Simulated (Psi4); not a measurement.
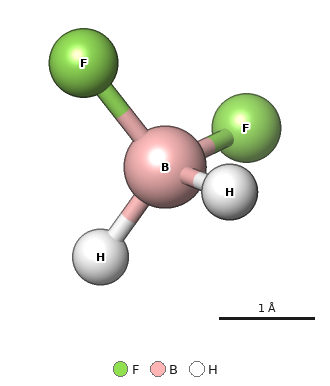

*The starting structure (ball-and-stick view, seen at a tilt).*

Bond lengths as drawn: B–F 1.42 to 1.43 Å and B–H 1.22 to 1.23 Å.

## BH$_{2}$F$_{2}$ (charge −1): geometry relaxation (part 1 of 5)

- system: BH$_{2}$F$_{2}$, charge −1
- method: MP2/def2-SVP, RHF (Psi4 1.11)

The geometry comes from this level: GFN2-xTB.

**Input file (input.inp)**
```
memory 1600 MB

molecule {
  -1 1
  F
  B 1 1.425008
  F 2 1.424923 1 107.42003
  H 2 1.225472 3 109.02024 1 -117.97896
  H 2 1.22496 4 113.00632 1 -121.49617
  symmetry c1
}

set {
  basis def2-SVP
  geom_maxiter 60
  num_frozen_docc 3
}

energy_value, wavefunction = optimize("mp2", return_wfn=True)
```

Run on 1 thread of AMD EPYC (Zen 3), 24 GiB of memory available, shared host.

Launched with:
```bash
psi4 -i input.inp -o input.out -n 1
```

**Output**
```
Psi4 1.11 release

gradient() will perform analytic gradient computation.
    SCF Algorithm Type (re)set to DF.

   => Loading Basis Set <=

    Name: DEF2-SVP
    Role: ORBITAL
    Keyword: BASIS

         ---------------------------------------------------------
                                   SCF
                              RHF Reference
                        1 Threads,   1525 MiB Core
         ---------------------------------------------------------

  ==> Geometry <==

    Molecular point group: c1
    Full point group: C1

    Geometry (in Angstrom), charge = -1, multiplicity = 1:

       Center              X                  Y                   Z               Mass
    ------------   -----------------  -----------------  -----------------  -----------------
         F           -0.000056341169     0.484711645662    -1.069041047359    18.998403162730
         B           -0.000056341169     0.484711645662     0.355966952641    11.009305360000
         F           -0.000056341169    -0.874858299288     0.782552372831    18.998403162730
         H            1.023095968371     1.028499453051     0.755010552766     1.007825032230
         H           -1.020356344374     1.031208167959     0.757036094036     1.007825032230

  Running in c1 symmetry.

  Rotational constants: A =      1.45309  B =      0.32276  C =      0.28274 [cm^-1]
  Rotational constants: A =  43562.45822  B =   9676.05724  C =   8476.28238 [MHz]
  Nuclear repulsion =   65.473355401322067

  Charge       = -1
  Multiplicity = 1
  Electrons    = 26
  Nalpha       = 13
  Nbeta        = 13

  ==> Algorithm <==

  SCF Algorithm Type is DF.
  DIIS enabled.
  MOM disabled.
  Fractional occupation disabled.
  Guess Type is SAD.
  Energy threshold   = 1.00e-10
  Density threshold  = 1.00e-10
  Integral threshold = 1.00e-12

  ==> Primary Basis <==

  Basis Set: DEF2-SVP
    Blend: DEF2-SVP
    Number of shells: 24
    Number of basis functions: 52
    Number of Cartesian functions: 55
    Spherical Harmonics?: true
    Max angular momentum: 2

   => Loading Basis Set <=

    Name: (DEF2-SVP AUX)
    Role: JKFIT
    Keyword: DF_BASIS_SCF

  ==> Integral Setup <==

  DFHelper Memory: AOs need 0.006 GiB; user supplied 1.118 GiB.
  SCF_SUBTYPE=INCORE selected. In-core MEM_DF algorithm will be used.
  Using in-core AOs.

  ==> MemDFJK: Density-Fitted J/K Matrices <==

    J tasked:                   Yes
    K tasked:                   Yes
    wK tasked:                   No
    Memory [MiB]:              1144
    Algorithm:                 Core
    Schwarz Cutoff:           1E-12
    Mask sparsity (%):       0.0740
    Fitting Condition:        1E-10

   => Auxiliary Basis Set <=

  Basis Set: (DEF2-SVP AUX)
    Blend: DEF2-UNIVERSAL-JKFIT
    Number of shells: 87
    Number of basis functions: 265
    Number of Cartesian functions: 315
    Spherical Harmonics?: true
    Max angular momentum: 4

  Minimum eigenvalue in the overlap matrix is 1.5692693944E-02.
  Reciprocal condition number of the overlap matrix is 3.7671736362E-03.
    Using symmetric orthogonalization.

  ==> Pre-Iterations <==

  SCF Guess: Superposition of Atomic Densities via on-the-fly atomic UHF (no occupation information).

   -------------------------
    Irrep   Nso     Nmo
   -------------------------
     A         52      52
   -------------------------
    Total      52      52
   -------------------------

  ==> Iterations <==

                           Total Energy        Delta E     RMS |[F,P]|

   @DF-RHF iter SAD:  -223.58599310696772   -2.23586e+02   0.00000e+00
   @DF-RHF iter   1:  -224.59397547438044   -1.00798e+00   7.65624e-03 ADIIS/DIIS
   @DF-RHF iter   2:  -224.63695607604024   -4.29806e-02   4.40374e-03 ADIIS/DIIS
   @DF-RHF iter   3:  -224.65244300261739   -1.54869e-02   3.71175e-04 ADIIS/DIIS
   @DF-RHF iter   4:  -224.65271414862281   -2.71146e-04   8.40412e-05 DIIS
   @DF-RHF iter   5:  -224.65272831717917   -1.41686e-05   1.59306e-05 DIIS
   @DF-RHF iter   6:  -224.65272900158573   -6.84407e-07   4.04250e-06 DIIS
   @DF-RHF iter   7:  -224.65272905094793   -4.93622e-08   6.12347e-07 DIIS
   @DF-RHF iter   8:  -224.65272905224973   -1.30180e-09   8.15164e-08 DIIS
   @DF-RHF iter   9:  -224.65272905227124   -2.15152e-11   1.35165e-08 DIIS
   @DF-RHF iter  10:  -224.65272905227167   -4.26326e-13   3.79885e-09 DIIS
   @DF-RHF iter  11:  -224.65272905227192   -2.55795e-13   1.18657e-09 DIIS
   @DF-RHF iter  12:  -224.65272905227181    1.13687e-13   1.66037e-10 DIIS
   @DF-RHF iter  13:  -224.65272905227189   -8.52651e-14   3.49478e-11 DIIS
  Energy and wave function converged.

  ==> Post-Iterations <==

    Orbital Energies [Eh]
    ---------------------

    Doubly Occupied:

       1A    -25.989496     2A    -25.989438     3A     -7.395678
       4A     -1.287588     5A     -1.255307     6A     -0.517192
       7A     -0.427621     8A     -0.420959     9A     -0.420318
      10A     -0.362519    11A     -0.337311    12A     -0.279996
      13A     -0.179889

    Virtual:

      14A      0.472128    15A      0.488558    16A      0.549788
      17A      0.554176    18A      0.577994    19A      0.635303
      20A      0.906638    21A      0.922580    22A      1.087630
      23A      1.176347    24A      1.451283    25A      1.491018
      26A      1.612226    27A      1.682391    28A      1.814326
      29A      1.865006    30A      1.878174    31A      1.900495
      32A      1.977727    33A      2.055121    34A      2.071061
      35A      2.178559    36A      2.185026    37A      2.248700
      38A      2.342070    39A      2.427666    40A      2.561276
      41A      3.048969    42A      3.062806    43A      3.730319
      44A      3.737459    45A      3.763359    46A      3.787129
      47A      3.787383    48A      3.983139    49A      4.070806
      50A      4.158343    51A      4.344709    52A      4.375241

    Final Occupation by Irrep:
              A
    DOCC [    13 ]
    NA   [    13 ]
    NB   [    13 ]

  @DF-RHF Final Energy:  -224.65272905227189

   => Energetics <=

    Nuclear Repulsion Energy =             65.4733554013220669
    One-Electron Energy =                -450.5255445976504234
    Two-Electron Energy =                 160.3994601440564622
    Total Energy =                       -224.6527290522718943

Computation Completed

Properties will be evaluated at   0.000000,   0.000000,   0.000000 [a0]

Properties computed using the SCF density matrix

 Multipole Moments:

 ------------------------------------------------------------------------------------
     Multipole            Electronic (a.u.)      Nuclear  (a.u.)        Total (a.u.)
 ------------------------------------------------------------------------------------

 L = 1.  Multiply by 2.5417464519 to convert [e a0] to [Debye]
 Dipole X            :         -0.0053121            0.0027283           -0.0025838
 Dipole Y            :         -2.2498358            1.8367117           -0.4131241
 Dipole Z            :         -1.6512335            1.3482881           -0.3029454
 Magnitude           :                                                    0.5123028

 ------------------------------------------------------------------------------------

	total time  =          0 seconds =       0.00 minutes

  //>>>>>>>>>>>>>>>>>>>>>>>>>>>>>>>>>>>//
  //               DFMP2               //
  //<<<<<<<<<<<<<<<<<<<<<<<<<<<<<<<<<<<//

   => Loading Basis Set <=

    Name: (DEF2-SVP AUX)
    Role: RIFIT
    Keyword: DF_BASIS_MP2

	 --------------------------------------------------------
	                          DF-MP2
	      2nd-Order Density-Fitted Moller-Plesset Theory
	              RMP2 Wavefunction,   1 Threads

	 --------------------------------------------------------

   => Auxiliary Basis Set <=

  Basis Set: (DEF2-SVP AUX)
    Blend: DEF2-SVP-RI
    Number of shells: 60
    Number of basis functions: 172
    Number of Cartesian functions: 195
    Spherical Harmonics?: true
    Max angular momentum: 3

	 --------------------------------------------------------
	                 NBF =    52, NAUX =   172
	 --------------------------------------------------------
	   CLASS    FOCC     OCC    AOCC    AVIR     VIR    FVIR
	   PAIRS       3      13      10      39      39       0
	 --------------------------------------------------------

  DFHelper Memory: AOs need 0.006 GiB; user supplied 1.118 GiB.
  SCF_SUBTYPE=INCORE selected. In-core MEM_DF algorithm will be used.
  Using in-core AOs.

         ------------------------------------------------------------
                                     CPHF
         ------------------------------------------------------------

  ==> Geometry <==

    Molecular point group: c1
    Full point group: C1

    Geometry (in Angstrom), charge = -1, multiplicity = 1:

       Center              X                  Y                   Z               Mass
    ------------   -----------------  -----------------  -----------------  -----------------
         F           -0.000056341169     0.484711645662    -1.069041047359    18.998403162730
         B           -0.000056341169     0.484711645662     0.355966952641    11.009305360000
         F           -0.000056341169    -0.874858299288     0.782552372831    18.998403162730
         H            1.023095968371     1.028499453051     0.755010552766     1.007825032230
         H           -1.020356344374     1.031208167959     0.757036094036     1.007825032230

  Nuclear repulsion =   65.473355401322053
  Reference energy  = -224.652729052271894

  ==> Basis Set <==

  Basis Set: DEF2-SVP
    Blend: DEF2-SVP
    Number of shells: 24
    Number of basis functions: 52
    Number of Cartesian functions: 55
    Spherical Harmonics?: true
    Max angular momentum: 2

   Number of roots    =         1
   Preconditioning    =    JACOBI
   Convergence cutoff =     1E-06
   Maximum iterations =       100

   => Auxiliary Basis Set <=

  Basis Set: (DEF2-SVP AUX)
    Blend: DEF2-UNIVERSAL-JKFIT
    Number of shells: 87
    Number of basis functions: 265
    Number of Cartesian functions: 315
    Spherical Harmonics?: true
    Max angular momentum: 4

  ==> CPHF Iterations <==

  => Iterations <=

             Iter  Converged  Remaining    Residual
  CGR           1          0          1   9.577E-02
  CGR           2          0          1   1.520E-02
  CGR           3          0          1   5.086E-03
  CGR           4          0          1   7.084E-04
  CGR           5          0          1   8.540E-05
  CGR           6          0          1   1.415E-05
  CGR           7          0          1   2.270E-06
  CGR           8          1          0   4.670E-07

    CGRSolver converged.

  ==> DFCorrGrad: Density-Fitted Correlated Gradients <==

    Integrals threads:           1
    Memory [GiB]:            1.118
    Schwarz Cutoff:          0E+00
    Fitting Condition:       1E-10

   => Auxiliary Basis Set <=

  Basis Set: (DEF2-SVP AUX)
    Blend: DEF2-UNIVERSAL-JKFIT
    Number of shells: 87
    Number of basis functions: 265
    Number of Cartesian functions: 315
    Spherical Harmonics?: true
    Max angular momentum: 4

	-----------------------------------------------------------
	 ==================> DF-MP2 Energies <====================
	-----------------------------------------------------------
	 Reference Energy          =    -224.6527290522718943 [Eh]
	 Singles Energy            =      -0.0000000000000000 [Eh]
	 Same-Spin Energy          =      -0.1239406981400860 [Eh]
	 Opposite-Spin Energy      =      -0.3553352958591988 [Eh]
	 Correlation Energy        =      -0.4792759939992848 [Eh]
	 Total Energy              =    -225.1320050462711890 [Eh]
	-----------------------------------------------------------
	 ================> DF-SCS-MP2 Energies <==================
	-----------------------------------------------------------
	 SCS Same-Spin Scale       =       0.3333333333333333 [-]
	 SCS Opposite-Spin Scale   =       1.2000000000000000 [-]
	 SCS Same-Spin Energy      =      -0.0413135660466953 [Eh]
	 SCS Opposite-Spin Energy  =      -0.4264023550310386 [Eh]
	 SCS Correlation Energy    =      -0.4677159210777339 [Eh]
	 SCS Total Energy          =    -225.1204449733496347 [Eh]
	-----------------------------------------------------------

  -Total Gradient:
     Atom            X                  Y                   Z
    ------   -----------------  -----------------  -----------------
       1        0.000145034247    -0.002508210362     0.009144987159
       2       -0.000460511523     0.011022219045     0.008167070003
       3        0.000143025955     0.007986747731    -0.005154348930
       4       -0.009610677495    -0.008275162019    -0.006098277955
       5        0.009783128815    -0.008225594395    -0.006059430277

	total time  =          1 seconds =       0.02 minutes

    			-----------------------------------------

    			 OPTKING 3.0: for geometry optimizations

    			        with contributions from

    			-----------------------------------------

	                            ===> Fragment 1 <==

	 Z (Atomic Numbers)          Masses                          Geom
	       9.000000            18.998403         -0.00010647  0.91597226 -2.02019480
	       5.000000            11.009305         -0.00010647  0.91597226  0.67268005
	       9.000000            18.998403         -0.00010647 -1.65324258  1.47880966
	       1.000000             1.007825          1.93337118  1.94358229  1.42676317
	       1.000000             1.007825         -1.92819404  1.94870102  1.43059088
```

The Psi4 run behind this (5 atoms in its input) took 7.2 s (wall time) on one thread of AMD EPYC 7B13 (Zen 3). The machine was shared with other jobs.
